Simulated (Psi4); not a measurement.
# Run report: GeH₂, property calculation

- system: GeH₂, SMILES [GeH2]
- method: M06-L/def2-TZVPD, RKS (Psi4 1.11)

The geometry comes from this level: PBE0-D4/def2-TZVP.

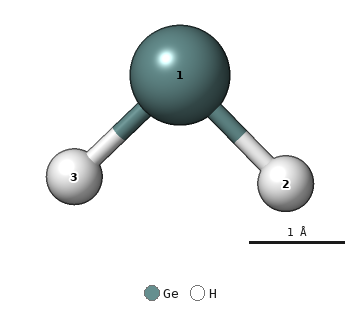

Figure 1. The structure (ball-and-stick view, seen at a tilt; atoms are numbered from 1 in the order of the input). Sticks mark near contacts.

Input (job.py):
```python
import psi4

psi4.set_memory('1600 MB')
psi4.set_num_threads(1)
psi4.set_output_file('psi4.out', False)

m = psi4.geometry("""
Ge    -0.570100     0.405100    -0.263700
H      0.783000     0.743600     0.509000
H     -0.212900    -1.148700    -0.245300
units angstrom
symmetry c1
""")

psi4.set_options({
    'basis': 'def2-TZVPD',
    'puream': True,
    'scf_type': 'pk',
    'dft_radial_points': 150,
    'dft_spherical_points': 974,
})

E, wfn = psi4.energy("m06-l", molecule=m, return_wfn=True)
psi4.oeprop(wfn, "DIPOLE", "QUADRUPOLE", "MULLIKEN_CHARGES", "LOWDIN_CHARGES", title="M06-L")
print(f'total energy {E:.8f} hartree = {E * 27.211386:.5f} eV')
for k, v in sorted(psi4.core.scalar_variables().items()):
    print(f'{k:45s} {v:18.10f}')
```

Command:
```bash
python job.py
```

Log:
```
Psi4 1.11 release

   => Loading Basis Set <=

    Name: DEF2-TZVPD
    Role: ORBITAL
    Keyword: BASIS

         ---------------------------------------------------------
                                   SCF
                              RKS Reference
                        1 Threads,   1525 MiB Core
         ---------------------------------------------------------

  ==> Geometry <==

    Molecular point group: c1
    Full point group: Cs

    Geometry (in Angstrom), charge = 0, multiplicity = 1:

       Center              X                  Y                   Z               Mass
    ------------   -----------------  -----------------  -----------------  -----------------
         GE          -0.024958252672     0.016208590655     0.000000000000    73.921177761000
         H            1.532865847906     0.356372112592    -0.000000000000     1.007825032230
         H            0.297752933533    -1.545227392759    -0.000000000000     1.007825032230

  Running in c1 symmetry.

  Rotational constants: A =      6.83497  B =      6.50645  C =      3.33333 [cm^-1]
  Rotational constants: A = 204907.26324  B = 195058.57099  C =  99930.83042 [MHz]
  Nuclear repulsion =   21.473702028079785

  Charge       = 0
  Multiplicity = 1
  Electrons    = 34
  Nalpha       = 17
  Nbeta        = 17

  ==> Algorithm <==

  SCF Algorithm Type is PK.
  DIIS enabled.
  MOM disabled.
  Fractional occupation disabled.
  Guess Type is SAD.
  Energy threshold   = 1.00e-06
  Density threshold  = 1.00e-06
  Integral threshold = 1.00e-12

  ==> Primary Basis <==

  Basis Set: DEF2-TZVPD
    Blend: DEF2-TZVPD
    Number of shells: 28
    Number of basis functions: 72
    Number of Cartesian functions: 80
    Spherical Harmonics?: true
    Max angular momentum: 3

  ==> DFT Potential <==

   => LibXC <=

    Version 7.1.2

   => Composite Functional: M06-L <=

    M06-L Meta-GGA XC Functional

    Deriv               =              1
    GGA                 =           TRUE
    Meta                =           TRUE

    Exchange Hybrid     =          FALSE
    MP2 Hybrid          =          FALSE

   => Exchange Functionals <=

    1.0000   XC_MGGA_X_M06_L

   => Correlation Functionals <=

    1.0000   XC_MGGA_C_M06_L

   => LibXC Density Thresholds  <==

    XC_MGGA_C_M06_L:  1.00E-12
    XC_MGGA_X_M06_L:  1.00E-15

   => Molecular Quadrature <=

    Radial Scheme          =       TREUTLER
    Pruning Scheme         =           NONE
    Nuclear Scheme         =       TREUTLER

    Blocking Scheme        =         OCTREE
    BS radius alpha        =              1
    Pruning alpha          =              1
    Radial Points          =            150
    Spherical Points       =            974
    Total Points           =         421498
    Total Blocks           =           3020
    Max Points             =            256
    Max Functions          =             72
    Weights Tolerance      =       1.00E-15

  ==> Integral Setup <==

  Using in-core PK algorithm.
   Calculation information:
      Number of atoms:                   3
      Number of AO shells:              28
      Number of primitives:             54
      Number of atomic orbitals:        80
      Number of basis functions:        72

      Integral cutoff                 1.00e-12
      Number of threads:                 1

  Performing in-core PK
  Using 6909012 doubles for integral storage.
  We computed 82621 shell quartets total.
  Whereas there are 82621 unique shell quartets.

  ==> DiskJK: Disk-Based J/K Matrices <==

    J tasked:                  Yes
    K tasked:                   No
    wK tasked:                  No
    Memory [MiB]:              205
    Schwarz Cutoff:          1E-12

  Cached 33.3% of DFT collocation blocks in 0.650 [GiB].

  Minimum eigenvalue in the overlap matrix is 1.1606879052E-03.
  Reciprocal condition number of the overlap matrix is 2.2141252489E-04.
    Using symmetric orthogonalization.

  ==> Pre-Iterations <==

  SCF Guess: Superposition of Atomic Densities via on-the-fly atomic UHF (no occupation information).

   -------------------------
    Irrep   Nso     Nmo
   -------------------------
     A         72      72
   -------------------------
    Total      72      72
   -------------------------

  ==> Iterations <==

                        Total Energy        Delta E     RMS |[F,P]|

   @RKS iter SAD: -2074.75897621352351   -2.07476e+03   0.00000e+00
   @RKS iter   1: -2076.53058807465231   -1.77161e+00   4.31712e-02 DIIS/ADIIS
   @RKS iter   2: -2069.13419940562790    7.39639e+00   1.13552e-01 ADIIS
   @RKS iter   3: -2077.68418218153602   -8.54998e+00   2.40635e-02 DIIS/ADIIS
   @RKS iter   4: -2078.08577996504573   -4.01598e-01   1.93382e-03 DIIS/ADIIS
   @RKS iter   5: -2078.08861712564249   -2.83716e-03   2.04579e-04 DIIS/ADIIS
   @RKS iter   6: -2078.08874388650293   -1.26761e-04   5.39809e-05 DIIS
   @RKS iter   7: -2078.08875504890193   -1.11624e-05   1.78184e-05 DIIS
   @RKS iter   8: -2078.08875663501658   -1.58611e-06   2.77480e-06 DIIS
   @RKS iter   9: -2078.08875667425309   -3.92365e-08   4.31439e-07 DIIS
  Energy and wave function converged.

  ==> Post-Iterations <==

   Electrons on quadrature grid:
      Ntotal   =   33.9999999973 ; deviation = -2.686e-09

    Orbital Energies [Eh]
    ---------------------

    Doubly Occupied:

       1A   -398.065487     2A    -49.664692     3A    -44.088010
       4A    -44.083687     5A    -44.082748     6A     -6.215590
       7A     -4.347515     8A     -4.333579     9A     -4.330268
      10A     -1.132844    11A     -1.129725    12A     -1.127199
      13A     -1.117854    14A     -1.116399    15A     -0.482000
      16A     -0.288153    17A     -0.218741

    Virtual:

      18A     -0.129744    19A      0.019698    20A      0.021515
      21A      0.071977    22A      0.094996    23A      0.096061
      24A      0.097159    25A      0.131700    26A      0.152870
      27A      0.167032    28A      0.167794    29A      0.225782
      30A      0.229804    31A      0.240034    32A      0.264324
      33A      0.299057    34A      0.316550    35A      0.316999
      36A      0.328146    37A      0.400840    38A      0.426047
      39A      0.447098    40A      0.461987    41A      0.539130
      42A      0.590673    43A      0.646108    44A      1.003924
      45A      1.004017    46A      1.006157    47A      1.044010
      48A      1.059028    49A      1.067454    50A      1.083150
      51A      1.098168    52A      1.124183    53A      1.147886
      54A      1.234150    55A      1.261154    56A      1.810036
      57A      1.874347    58A      1.948840    59A      2.056165
      60A      2.342342    61A      2.529957    62A      2.681012
      63A      2.769278    64A      2.770904    65A      2.798362
      66A      2.821201    67A      2.968970    68A      3.061174
      69A      3.727294    70A      4.085909    71A      4.354675
      72A      5.381843

    Final Occupation by Irrep:
              A
    DOCC [    17 ]
    NA   [    17 ]
    NB   [    17 ]

  @RKS Final Energy: -2078.08875667425309

   => Energetics <=

    Nuclear Repulsion Energy =             21.4737020280797850
    One-Electron Energy =               -2938.8065870506479769
    Two-Electron Energy =                 918.9644727320242055
    DFT Exchange-Correlation Energy =     -79.7203443837093459
    Empirical Dispersion Energy =           0.0000000000000000
    VV10 Nonlocal Energy =                  0.0000000000000000
    Total Energy =                      -2078.0887566742530908

Computation Completed

Properties will be evaluated at   0.000000,   0.000000,   0.000000 [a0]

Properties computed using the SCF density matrix

 Multipole Moments:

 ------------------------------------------------------------------------------------
     Multipole            Electronic (a.u.)      Nuclear  (a.u.)        Total (a.u.)
 ------------------------------------------------------------------------------------

 L = 1.  Multiply by 2.5417464519 to convert [e a0] to [Debye]
 Dipole X            :         -2.0044594            1.9501117           -0.0543477
 Dipole Y            :          1.3016654           -1.2664574            0.0352080
 Dipole Z            :          0.0000000           -0.0000000            0.0000000
 Magnitude           :                                                    0.0647555

 ------------------------------------------------------------------------------------

	total time  =         19 seconds =       0.32 minutes

Properties will be evaluated at   0.000000,   0.000000,   0.000000 [a0]

Properties computed using the M06-L density matrix

 Multipole Moments:

 ------------------------------------------------------------------------------------
     Multipole            Electronic (a.u.)      Nuclear  (a.u.)        Total (a.u.)
 ------------------------------------------------------------------------------------

 L = 1.  Multiply by 2.5417464519 to convert [e a0] to [Debye]
 Dipole X            :         -2.0044594            1.9501117           -0.0543477
 Dipole Y            :          1.3016654           -1.2664574            0.0352080
 Dipole Z            :          0.0000000           -0.0000000            0.0000000
 Magnitude           :                                                    0.0647555

 L = 2.  Multiply by 1.3450342976 to convert [e a0^2] to [Debye ang]
 Quadrupole XX       :        -24.9931656            8.7786336          -16.2145320
 Quadrupole XY       :          0.3684688            0.2615070            0.6299758
 Quadrupole XZ       :         -0.0000000           -0.0000000           -0.0000000
 Quadrupole YY       :        -24.6637688            9.0102814          -15.6534874
 Quadrupole YZ       :         -0.0000000            0.0000000           -0.0000000
 Quadrupole ZZ       :        -11.9823294            0.0000000          -11.9823294
 Traceless XX        :         -4.4467443            2.8489953           -1.5977491
 Traceless YY        :         -4.1173475            3.0806431           -1.0367044
 Traceless ZZ        :          8.5640919           -5.9296383            2.6344535

 ------------------------------------------------------------------------------------
  Mulliken Charges: (a.u.)
   Center  Symbol    Alpha    Beta     Spin     Total
       1    GE    15.76773 15.76773  0.00000  0.46455
       2     H     0.61614  0.61614  0.00000 -0.23227
       3     H     0.61614  0.61614  0.00000 -0.23227

   Total alpha = 17.00000, Total beta = 17.00000, Total charge =  0.00000

  Lowdin Charges: (a.u.)
   Center  Symbol    Alpha    Beta     Spin     Total
       1    GE    15.68918 15.68918  0.00000  0.62164
       2     H     0.65540  0.65540  0.00000 -0.31080
       3     H     0.65542  0.65542  0.00000 -0.31084

  Total alpha = 17.00000, Total beta = 17.00000, Total charge =  0.00000
```

Standard output:
```
total energy -2078.08875667 hartree = -56547.67530 eV
CURRENT ENERGY                                  -2078.0887566743
CURRENT REFERENCE ENERGY                        -2078.0887566743
DD SOLVATION ENERGY                                 0.0000000000
DFT FUNCTIONAL TOTAL ENERGY                     -2078.0887566743
DFT TOTAL ENERGY                                -2078.0887566743
DFT VV10 ENERGY                                     0.0000000000
DFT XC ENERGY                                     -79.7203443837
GRID ELECTRONS ALPHA                               16.9999999987
GRID ELECTRONS BETA                                16.9999999987
GRID ELECTRONS TOTAL                               33.9999999973
NUCLEAR REPULSION ENERGY                           21.4737020281
ONE-ELECTRON ENERGY                             -2938.8065870506
PCM POLARIZATION ENERGY                             0.0000000000
PE ENERGY                                           0.0000000000
SCF ITERATION ENERGY                            -2078.0887566743
SCF ITERATIONS                                      9.0000000000
SCF TOTAL ENERGY                                -2078.0887566743
TWO-ELECTRON ENERGY                               918.9644727320
XC GRID RADIAL POINTS                             150.0000000000
XC GRID SPHERICAL POINTS                          974.0000000000
XC GRID TOTAL POINTS                           421498.0000000000
```

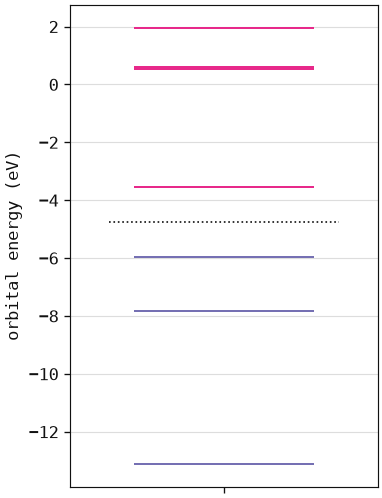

Figure 2. Orbital energies near the frontier; the dotted line parts filled from empty levels, and levels within 0.02 eV of each other stand side by side. Highest filled −5.95 eV, lowest empty −3.53 eV, 2.42 eV apart.

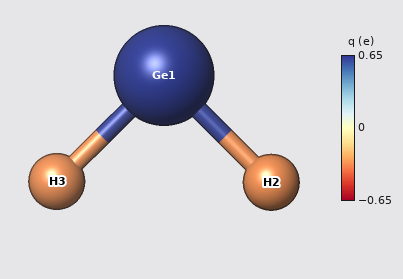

Figure 3. Löwdin charges, as the colour of each atom (ball-and-stick view, seen on its broad side; atoms are numbered from 1 in the order of the input). By element: Ge +0.62 and H −0.31 e.

Summary:

```json
{"quantity": "outcome", "value": "converged"}
{"quantity": "total energy", "value": "−2078.088757 hartree"}
{"quantity": "basis functions", "value": "72"}
{"quantity": "HOMO", "value": "−5.95 eV"}
{"quantity": "LUMO", "value": "−3.53 eV"}
{"quantity": "dipole moment", "value": "0.16 D"}
{"quantity": "hardware", "value": "1 thread of Intel Xeon (Sapphire Rapids), 64 GiB of memory available, shared host"}
{"quantity": "wall time", "value": "21 s"}
{"quantity": "peak memory", "value": "0.99 GiB"}
```
